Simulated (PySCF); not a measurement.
# C5H5BS: core binding energies at several levels of theory, part 3 of 4

PySCF 2.14.0. Atoms count from 0. Earlier steps stand in the parts before.

## Step 7: Core holes by ΔSCF: HF, X2C

Job settings and geometry (Å):

```
{"job": {"kind": "xps", "xc": "HF"}, "charge": 0, "multiplicity": 1}
C     -0.647663     1.969007     1.181763
C     -0.615482     0.908596     0.582466
B     -0.544721    -0.412337    -0.170521
C     -1.789980    -1.228171    -0.490892
C     -2.788429    -1.876160    -0.748407
S      1.017966    -1.081142    -0.719692
C      2.248058     0.133123    -0.172868
H     -0.691192     2.903610     1.711770
H     -3.667005    -2.452111    -0.978721
H      2.129902     0.351087     0.896157
H      3.236913    -0.307921    -0.353474
H      2.151675     1.064083    -0.746822
```

Level: delta-SCF UKS HF, pcX-2 on the ionised atom, pcseg-1 elsewhere, spin-free X2C.

What it wrote:

```text
ground state, core basis on atom 0 (C), 158 functions
  cycle   1  E = -615.28297930  |g| = 4.74e-01
  cycle   2  E = -615.36720544  |g| = 1.68e-01
  cycle   3  E = -615.37568517  |g| = 6.38e-02
  cycle   4  E = -615.37710977  |g| = 2.22e-02
  cycle   5  E = -615.37725692  |g| = 6.45e-03
  cycle   6  E = -615.37728014  |g| = 2.63e-03
  cycle   7  E = -615.37728693  |g| = 1.39e-03
  cycle   8  E = -615.37728972  |g| = 7.00e-04
  cycle   9  E = -615.37729057  |g| = 3.37e-04
  E(ground) = -615.37729057 Eh
hole in C 1s of atom 0
  cycle   1  E = -604.11533437  |g| = 1.49e+00
  cycle   2  E = -604.35278509  |g| = 9.77e-01
  cycle   3  E = -604.67186085  |g| = 2.06e-01
  cycle   4  E = -604.69038672  |g| = 6.61e-02
  cycle   5  E = -604.69340443  |g| = 3.04e-02
  cycle   6  E = -604.69495175  |g| = 2.65e-02
  cycle   7  E = -604.69748325  |g| = 2.40e-02
  cycle   8  E = -604.70195289  |g| = 2.00e-02
  cycle   9  E = -604.70571289  |g| = 1.42e-02
  cycle  10  E = -604.70561724  |g| = 8.16e-03
  cycle  11  E = -604.70591166  |g| = 1.54e-03
  cycle  12  E = -604.70591478  |g| = 1.48e-03
  cycle  13  E = -604.70592693  |g| = 8.60e-04
  cycle  14  E = -604.70593269  |g| = 6.86e-04
  cycle  15  E = -604.70593731  |g| = 6.27e-04
  cycle  16  E = -604.70594091  |g| = 5.36e-04
  cycle  17  E = -604.70594299  |g| = 5.13e-04
  cycle  18  E = -604.70594762  |g| = 4.76e-04
  E(ion) = -604.70594762 Eh   <S^2> = 1.2257   hole on atom = 1.000   binding energy = 290.382 eV
ground state, core basis on atom 1 (C), 158 functions
  cycle   1  E = -615.37789511  |g| = 2.61e-02
  cycle   2  E = -615.37795388  |g| = 8.18e-03
  cycle   3  E = -615.37796431  |g| = 5.88e-03
  cycle   4  E = -615.37797263  |g| = 5.48e-04
  cycle   5  E = -615.37797272  |g| = 3.19e-04
  E(ground) = -615.37797272 Eh
hole in C 1s of atom 1
  cycle   1  E = -604.13956177  |g| = 1.50e+00
  cycle   2  E = -604.34633366  |g| = 9.86e-01
  cycle   3  E = -604.67530566  |g| = 2.41e-01
  cycle   4  E = -604.70027214  |g| = 6.05e-02
  cycle   5  E = -604.70293509  |g| = 2.93e-02
  cycle   6  E = -604.70433416  |g| = 2.64e-02
  cycle   7  E = -604.70692440  |g| = 2.46e-02
  cycle   8  E = -604.71271477  |g| = 2.03e-02
  cycle   9  E = -604.71597865  |g| = 1.77e-02
  cycle  10  E = -604.71589161  |g| = 1.26e-02
  cycle  11  E = -604.71675777  |g| = 1.95e-03
  cycle  12  E = -604.71677459  |g| = 1.33e-03
  cycle  13  E = -604.71678420  |g| = 9.89e-04
  cycle  14  E = -604.71679120  |g| = 8.47e-04
  cycle  15  E = -604.71679697  |g| = 7.38e-04
  cycle  16  E = -604.71680230  |g| = 6.76e-04
  cycle  17  E = -604.71680721  |g| = 6.81e-04
  cycle  18  E = -604.71681693  |g| = 5.50e-04
  cycle  19  E = -604.71682947  |g| = 4.46e-04
  E(ion) = -604.71682947 Eh   <S^2> = 1.2780   hole on atom = 1.000   binding energy = 290.104 eV
ground state, core basis on atom 2 (B), 158 functions
  cycle   1  E = -615.36891764  |g| = 2.72e-02
  cycle   2  E = -615.36905088  |g| = 6.35e-03
  cycle   3  E = -615.36906150  |g| = 3.89e-03
  cycle   4  E = -615.36906564  |g| = 1.04e-03
  cycle   5  E = -615.36906601  |g| = 3.17e-04
  E(ground) = -615.36906601 Eh
hole in B 1s of atom 2
  cycle   1  E = -607.70732648  |g| = 1.17e+00
  cycle   2  E = -607.82202370  |g| = 8.01e-01
  cycle   3  E = -608.10231027  |g| = 2.40e-01
  cycle   4  E = -608.13075099  |g| = 5.75e-02
  cycle   5  E = -608.13280911  |g| = 1.86e-02
  cycle   6  E = -608.13371681  |g| = 1.48e-02
  cycle   7  E = -608.13538644  |g| = 2.21e-02
  cycle   8  E = -608.13430134  |g| = 1.61e-02
  cycle   9  E = -608.13441188  |g| = 1.45e-02
  cycle  10  E = -608.13486632  |g| = 1.23e-02
[... 30 cycles left out ...]
  cycle  41  E = -608.13012536  |g| = 2.42e-03
  cycle  42  E = -608.13007402  |g| = 2.47e-03
  cycle  43  E = -608.13010356  |g| = 2.41e-03
  cycle  44  E = -608.13013848  |g| = 2.47e-03
  cycle  45  E = -608.13002186  |g| = 2.31e-03
  cycle  46  E = -608.13000385  |g| = 2.30e-03
  cycle  47  E = -608.12995855  |g| = 2.26e-03
  cycle  48  E = -608.12971125  |g| = 2.31e-03
  cycle  49  E = -608.12977453  |g| = 2.26e-03
  cycle  50  E = -608.12980746  |g| = 2.31e-03
hole again with damping 0.5
  cycle   1  E = -607.70732648  |g| = 1.17e+00
  cycle   2  E = -607.82202370  |g| = 8.01e-01
  cycle   3  E = -608.12740625  |g| = 9.81e-02
  cycle   4  E = -608.13140609  |g| = 3.89e-02
  cycle   5  E = -608.13227423  |g| = 2.68e-02
  cycle   6  E = -608.13388785  |g| = 2.03e-02
  cycle   7  E = -608.13755685  |g| = 4.15e-02
  cycle   8  E = -608.13474183  |g| = 2.71e-02
  cycle   9  E = -608.13399098  |g| = 2.37e-02
  cycle  10  E = -608.13401807  |g| = 2.08e-02
[... 60 cycles left out ...]
  cycle  71  E = -608.13090782  |g| = 4.48e-03
  cycle  72  E = -608.13032051  |g| = 5.33e-03
  cycle  73  E = -608.13040039  |g| = 5.73e-03
  cycle  74  E = -608.13037687  |g| = 6.06e-03
  cycle  75  E = -608.13027966  |g| = 4.65e-03
  cycle  76  E = -608.13011546  |g| = 4.53e-03
  cycle  77  E = -608.13018028  |g| = 4.41e-03
  cycle  78  E = -608.13017964  |g| = 3.85e-03
  cycle  79  E = -608.13012579  |g| = 4.68e-03
  cycle  80  E = -608.13019592  |g| = 5.15e-03
hole again, all orbitals by overlap
  cycle   1  E = -607.70732648  |g| = 1.17e+00
  cycle   2  E = -607.82202370  |g| = 8.01e-01
  cycle   3  E = -608.12740625  |g| = 9.81e-02
  cycle   4  E = -608.13140609  |g| = 3.89e-02
  cycle   5  E = -608.13227423  |g| = 2.68e-02
  cycle   6  E = -608.13388785  |g| = 2.03e-02
  cycle   7  E = -608.13755685  |g| = 4.15e-02
  cycle   8  E = -608.13474183  |g| = 2.71e-02
  cycle   9  E = -608.13399098  |g| = 2.37e-02
  cycle  10  E = -608.13401807  |g| = 2.08e-02
[... 60 cycles left out ...]
  cycle  71  E = -608.13090782  |g| = 4.48e-03
  cycle  72  E = -608.13032051  |g| = 5.33e-03
  cycle  73  E = -608.13040039  |g| = 5.73e-03
  cycle  74  E = -608.13037687  |g| = 6.06e-03
  cycle  75  E = -608.13027966  |g| = 4.65e-03
  cycle  76  E = -608.13011546  |g| = 4.53e-03
  cycle  77  E = -608.13018028  |g| = 4.41e-03
  cycle  78  E = -608.13017964  |g| = 3.85e-03
  cycle  79  E = -608.13012579  |g| = 4.68e-03
  cycle  80  E = -608.13019592  |g| = 5.15e-03
  E(ion) = -608.13019592 Eh   <S^2> = 1.0098   hole on atom = 1.000   binding energy = 196.980 eV
ground state, core basis on atom 5 (S), 169 functions
  cycle   1  E = -615.51203091  |g| = 9.89e-02
  cycle   2  E = -615.51225447  |g| = 9.40e-03
  cycle   3  E = -615.51226790  |g| = 3.03e-03
  cycle   4  E = -615.51227021  |g| = 9.94e-04
  cycle   5  E = -615.51227073  |g| = 5.38e-04
  cycle   6  E = -615.51227086  |g| = 1.76e-04
  E(ground) = -615.51227086 Eh
hole in S 1s of atom 5
  cycle   1  E = -523.26757399  |g| = 5.05e+00
  cycle   2  E = -524.30105792  |g| = 1.15e+00
  cycle   3  E = -524.45002963  |g| = 1.47e-01
  cycle   4  E = -524.45653441  |g| = 5.39e-02
  cycle   5  E = -524.45791203  |g| = 1.47e-02
  cycle   6  E = -524.45804094  |g| = 3.98e-03
  cycle   7  E = -524.45806566  |g| = 1.88e-03
  cycle   8  E = -524.45807328  |g| = 1.05e-03
  cycle   9  E = -524.45807661  |g| = 5.05e-04
  cycle  10  E = -524.45807740  |g| = 3.07e-04
  E(ion) = -524.45807740 Eh   <S^2> = 0.7540   hole on atom = 1.000   binding energy = 2477.711 eV
hole in S 2p of atom 5
  cycle   1  E = -608.87264027  |g| = 1.49e+00
  cycle   2  E = -609.23525336  |g| = 5.61e-01
  cycle   3  E = -609.30360041  |g| = 5.76e-02
  cycle   4  E = -609.30491964  |g| = 4.18e-02
  cycle   5  E = -609.30586718  |g| = 9.76e-03
  cycle   6  E = -609.30599471  |g| = 5.27e-03
  cycle   7  E = -609.30605923  |g| = 2.58e-03
  cycle   8  E = -609.30607686  |g| = 1.22e-03
  cycle   9  E = -609.30608092  |g| = 5.31e-04
  cycle  10  E = -609.30608161  |g| = 3.40e-04
  E(ion) = -609.30608161 Eh   <S^2> = 0.7637   hole on atom = 1.001   binding energy = 168.879 eV
  2p3/2 = 168.468 eV   2p1/2 = 169.652 eV
ground state, core basis on atom 6 (C), 158 functions
  cycle   1  E = -615.37462113  |g| = 2.43e-02
  cycle   2  E = -615.37468799  |g| = 4.29e-03
  cycle   3  E = -615.37469407  |g| = 1.83e-03
  cycle   4  E = -615.37469533  |g| = 6.44e-04
  cycle   5  E = -615.37469555  |g| = 3.40e-04
  E(ground) = -615.37469555 Eh
hole in C 1s of atom 6
  cycle   1  E = -604.10708572  |g| = 1.49e+00
  cycle   2  E = -604.43764008  |g| = 8.24e-01
  cycle   3  E = -604.66670553  |g| = 1.15e-01
  cycle   4  E = -604.67300439  |g| = 2.59e-02
  cycle   5  E = -604.67374407  |g| = 1.77e-02
  cycle   6  E = -604.67421898  |g| = 1.13e-02
  cycle   7  E = -604.67454113  |g| = 5.24e-03
  cycle   8  E = -604.67461639  |g| = 2.81e-03
  cycle   9  E = -604.67463125  |g| = 1.22e-03
  cycle  10  E = -604.67463514  |g| = 6.35e-04
  cycle  11  E = -604.67463646  |g| = 3.35e-04
  E(ion) = -604.67463646 Eh   <S^2> = 0.7997   hole on atom = 1.000   binding energy = 291.163 eV
```

Run time: 91 s. Hardware: 1 thread of Arm Neoverse V2, shared host; peak memory 0.64 GiB.

Why it failed: The run did not converge. Numbers from the part that failed are no properties of the molecule.

## Step 8: X-ray photoelectron lines: SCAN, X2C

Same as in step 7 but for these lines:

```diff
@@ -1,2 +1,2 @@
-{"job": {"kind": "xps", "xc": "HF"}, "charge": 0, "multiplicity": 1}
+{"job": {"kind": "xps", "basis": "pcX-1"}, "charge": 0, "multiplicity": 1}
 C     -0.647663     1.969007     1.181763
```

Method: delta-SCF UKS SCAN, pcX-1 on the ionised atom, pcseg-1 elsewhere, spin-free X2C.

What it wrote:

```text
ground state, core basis on atom 0 (C), 137 functions
  cycle   1  E = -617.31066713  |g| = 5.13e-01
  cycle   2  E = -617.22148613  |g| = 7.42e-01
  cycle   3  E = -617.34323904  |g| = 3.98e-01
  cycle   4  E = -617.38616631  |g| = 3.91e-02
  cycle   5  E = -617.38646203  |g| = 2.48e-02
  cycle   6  E = -617.38665547  |g| = 6.63e-03
  cycle   7  E = -617.38666341  |g| = 3.76e-03
  cycle   8  E = -617.38666853  |g| = 2.16e-03
  cycle   9  E = -617.38666759  |g| = 5.68e-04
  cycle  10  E = -617.38666790  |g| = 1.77e-04
  E(ground) = -617.41065398 Eh
hole in C 1s of atom 0
  cycle   1  E = -606.12584233  |g| = 1.50e+00
  cycle   2  E = -601.85036611  |g| = 2.58e+00
  cycle   3  E = -605.73509373  |g| = 1.18e+00
  cycle   4  E = -606.61669323  |g| = 4.32e-01
  cycle   5  E = -606.51309001  |g| = 6.02e-01
  cycle   6  E = -606.69522797  |g| = 1.67e-01
  cycle   7  E = -606.70994172  |g| = 4.99e-02
  cycle   8  E = -606.71079668  |g| = 3.82e-02
  cycle   9  E = -606.71206233  |g| = 1.12e-02
  cycle  10  E = -606.71225056  |g| = 8.38e-03
  cycle  11  E = -606.71233497  |g| = 4.46e-03
  cycle  12  E = -606.71238326  |g| = 2.04e-03
  cycle  13  E = -606.71238903  |g| = 1.29e-03
  cycle  14  E = -606.71238972  |g| = 5.43e-04
  cycle  15  E = -606.71239073  |g| = 1.67e-04
  E(ion) = -606.73562007 Eh   <S^2> = 0.8428   hole on atom = 1.000   binding energy = 290.482 eV
ground state, core basis on atom 1 (C), 137 functions
  cycle   1  E = -617.38518876  |g| = 6.47e-02
  cycle   2  E = -617.37721486  |g| = 1.83e-01
  cycle   3  E = -617.38611461  |g| = 1.71e-02
  cycle   4  E = -617.38616258  |g| = 1.18e-02
  cycle   5  E = -617.38619801  |g| = 3.43e-03
  cycle   6  E = -617.38620057  |g| = 6.02e-04
  cycle   7  E = -617.38620110  |g| = 2.70e-04
  E(ground) = -617.41041237 Eh
hole in C 1s of atom 1
  cycle   1  E = -606.14110083  |g| = 1.51e+00
  cycle   2  E = -600.97411983  |g| = 2.74e+00
  cycle   3  E = -604.90851939  |g| = 1.59e+00
  cycle   4  E = -606.66474267  |g| = 2.49e-01
  cycle   5  E = -606.66310497  |g| = 2.88e-01
  cycle   6  E = -606.69628490  |g| = 1.47e-01
  cycle   7  E = -606.71103380  |g| = 5.54e-02
  cycle   8  E = -606.71277155  |g| = 3.05e-02
  cycle   9  E = -606.71342870  |g| = 1.19e-02
  cycle  10  E = -606.71369781  |g| = 8.48e-03
  cycle  11  E = -606.71386457  |g| = 4.87e-03
  cycle  12  E = -606.71390688  |g| = 3.45e-03
  cycle  13  E = -606.71391696  |g| = 2.51e-03
  cycle  14  E = -606.71391954  |g| = 7.80e-04
  cycle  15  E = -606.71392067  |g| = 2.73e-04
  E(ion) = -606.73687362 Eh   <S^2> = 0.8675   hole on atom = 1.000   binding energy = 290.442 eV
ground state, core basis on atom 2 (B), 137 functions
  cycle   1  E = -617.38107296  |g| = 4.47e-02
  cycle   2  E = -617.37779464  |g| = 1.16e-01
  cycle   3  E = -617.38142933  |g| = 1.77e-02
  cycle   4  E = -617.38149170  |g| = 1.06e-02
  cycle   5  E = -617.38151907  |g| = 4.35e-03
  cycle   6  E = -617.38152575  |g| = 7.16e-04
  cycle   7  E = -617.38152435  |g| = 2.99e-04
  E(ground) = -617.40645638 Eh
hole in B 1s of atom 2
  cycle   1  E = -609.73648509  |g| = 1.19e+00
  cycle   2  E = -608.04267225  |g| = 2.05e+00
  cycle   3  E = -609.87116511  |g| = 7.22e-01
  cycle   4  E = -610.06345038  |g| = 4.36e-01
  cycle   5  E = -610.12322081  |g| = 2.45e-01
  cycle   6  E = -610.15848053  |g| = 1.09e-01
  cycle   7  E = -610.16758810  |g| = 2.14e-02
  cycle   8  E = -610.16801356  |g| = 1.40e-02
  cycle   9  E = -610.16812584  |g| = 1.26e-02
  cycle  10  E = -610.16826646  |g| = 6.23e-03
  cycle  11  E = -610.16832572  |g| = 4.39e-03
  cycle  12  E = -610.16836988  |g| = 3.12e-03
  cycle  13  E = -610.16840558  |g| = 2.44e-03
  cycle  14  E = -610.16842590  |g| = 2.09e-03
  cycle  15  E = -610.16846094  |g| = 9.19e-04
  cycle  16  E = -610.16846597  |g| = 6.30e-04
  cycle  17  E = -610.16846633  |g| = 5.02e-04
  cycle  18  E = -610.16846604  |g| = 4.00e-04
  E(ion) = -610.19574313 Eh   <S^2> = 0.8629   hole on atom = 1.000   binding energy = 196.214 eV
ground state, core basis on atom 5 (S), 149 functions
  cycle   1  E = -617.53040544  |g| = 2.61e-01
  cycle   2  E = -617.53001183  |g| = 4.75e-02
  cycle   3  E = -617.52817284  |g| = 8.90e-02
  cycle   4  E = -617.53073095  |g| = 1.27e-02
  cycle   5  E = -617.53072153  |g| = 1.38e-02
  cycle   6  E = -617.53077607  |g| = 1.79e-03
  cycle   7  E = -617.53077715  |g| = 3.42e-04
  E(ground) = -617.53866144 Eh
hole in S 1s of atom 5
  cycle   1  E = -525.28217283  |g| = 5.08e+00
  cycle   2  E = -523.72829856  |g| = 2.62e+00
  cycle   3  E = -509.37854730  |g| = 3.78e+00
  cycle   4  E = -526.34981580  |g| = 5.30e-01
  cycle   5  E = -526.00113750  |g| = 9.37e-01
  cycle   6  E = -526.50353002  |g| = 1.22e-01
  cycle   7  E = -526.51078032  |g| = 4.46e-02
  cycle   8  E = -526.51156220  |g| = 2.10e-02
  cycle   9  E = -526.51174551  |g| = 9.63e-03
  cycle  10  E = -526.51178167  |g| = 5.52e-03
  cycle  11  E = -526.51179945  |g| = 9.98e-04
  cycle  12  E = -526.51179971  |g| = 4.95e-04
  E(ion) = -526.51184099 Eh   <S^2> = 0.7514   hole on atom = 1.000   binding energy = 2476.966 eV
hole in S 2p of atom 5
  cycle   1  E = -610.83198046  |g| = 1.52e+00
  cycle   2  E = -609.32742104  |g| = 1.85e+00
  cycle   3  E = -610.65427715  |g| = 9.74e-01
  cycle   4  E = -611.19920544  |g| = 4.10e-01
  cycle   5  E = -611.20798776  |g| = 3.73e-01
  cycle   6  E = -611.28284967  |g| = 7.13e-02
  cycle   7  E = -611.28578364  |g| = 1.89e-02
  cycle   8  E = -611.28598372  |g| = 4.06e-03
  cycle   9  E = -611.28598988  |g| = 2.63e-03
  cycle  10  E = -611.28599414  |g| = 2.21e-03
  cycle  11  E = -611.28599625  |g| = 9.51e-04
  cycle  12  E = -611.28599685  |g| = 3.42e-04
  E(ion) = -611.30076327 Eh   <S^2> = 0.7543   hole on atom = 1.001   binding energy = 169.742 eV
  2p3/2 = 169.183 eV   2p1/2 = 170.414 eV
ground state, core basis on atom 6 (C), 137 functions
  cycle   1  E = -617.38308282  |g| = 5.72e-02
  cycle   2  E = -617.38105591  |g| = 9.61e-02
  cycle   3  E = -617.38384651  |g| = 1.61e-02
  cycle   4  E = -617.38390073  |g| = 1.12e-02
  cycle   5  E = -617.38393057  |g| = 4.34e-03
  cycle   6  E = -617.38393447  |g| = 8.87e-04
  cycle   7  E = -617.38393417  |g| = 1.28e-04
  E(ground) = -617.40704439 Eh
hole in C 1s of atom 6
  cycle   1  E = -606.10400789  |g| = 1.50e+00
  cycle   2  E = -603.75174192  |g| = 2.29e+00
  cycle   3  E = -605.53053633  |g| = 1.20e+00
  cycle   4  E = -606.59588568  |g| = 3.78e-01
  cycle   5  E = -606.57891557  |g| = 4.16e-01
  cycle   6  E = -606.65345568  |g| = 2.01e-01
  cycle   7  E = -606.67556529  |g| = 2.95e-02
  cycle   8  E = -606.67596976  |g| = 1.50e-02
  cycle   9  E = -606.67605430  |g| = 8.70e-03
  cycle  10  E = -606.67610417  |g| = 2.94e-03
  cycle  11  E = -606.67611123  |g| = 1.07e-03
  cycle  12  E = -606.67611321  |g| = 4.02e-04
  E(ion) = -606.70042045 Eh   <S^2> = 0.7729   hole on atom = 1.000   binding energy = 291.342 eV
```

It took 36 s on 1 thread of Arm Neoverse V2, shared host; peak memory 0.5 GiB.

The holes in one table. −ε is the ground-state orbital energy:

```csv
hole,stands for,environment,ΔSCF (eV; 2p as the shell's mean),−ε (eV),⟨S²⟩
C1s on C0,"C0, C4",terminal alkyne carbon,290.48,274.0,0.843
C1s on C1,"C1, C3",alkyne carbon,290.44 (doubtful),273.6,0.867
B1s on B2,B2,"boron bonded to 2 C, S",196.21 (doubtful),181.1,0.863
S1s on S5,S5,"sulfur bonded to C, B",2476.97,2415.2,0.751
S2p on S5,S5,"sulfur bonded to C, B",169.59,158.4,0.754
C1s on C6,C6,methyl carbon bonded to S,291.34,274.6,0.773
```

Each hole run stands for the others of its class of like atoms.

Doubtful: the ion did not converge, its hole moved, or its ⟨S²⟩ is well above 0.75. Rows just under that mark are hardly safer.

With the spin-orbit splitting: S5 2p3/2 169.18, 2p1/2 170.41 eV. The table gives each 2p level as the mean over the whole 2p shell (two parts 2p3/2, one part 2p1/2), which differs a little from the single hole in the log.

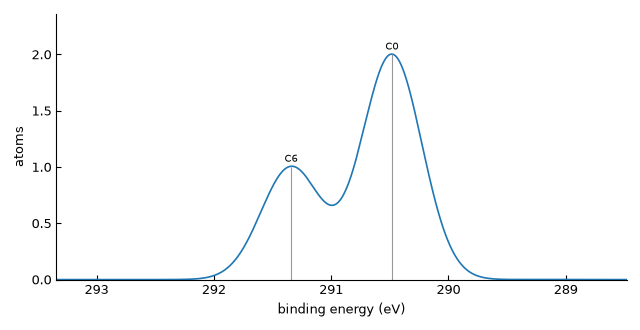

The C1s photoelectron lines, weighted by the number of atoms. Only 3 of the 5 C atoms are covered by sound results. Lines are broadened to a width of 0.60 eV (Gaussian).

[end of part 3 of 4]
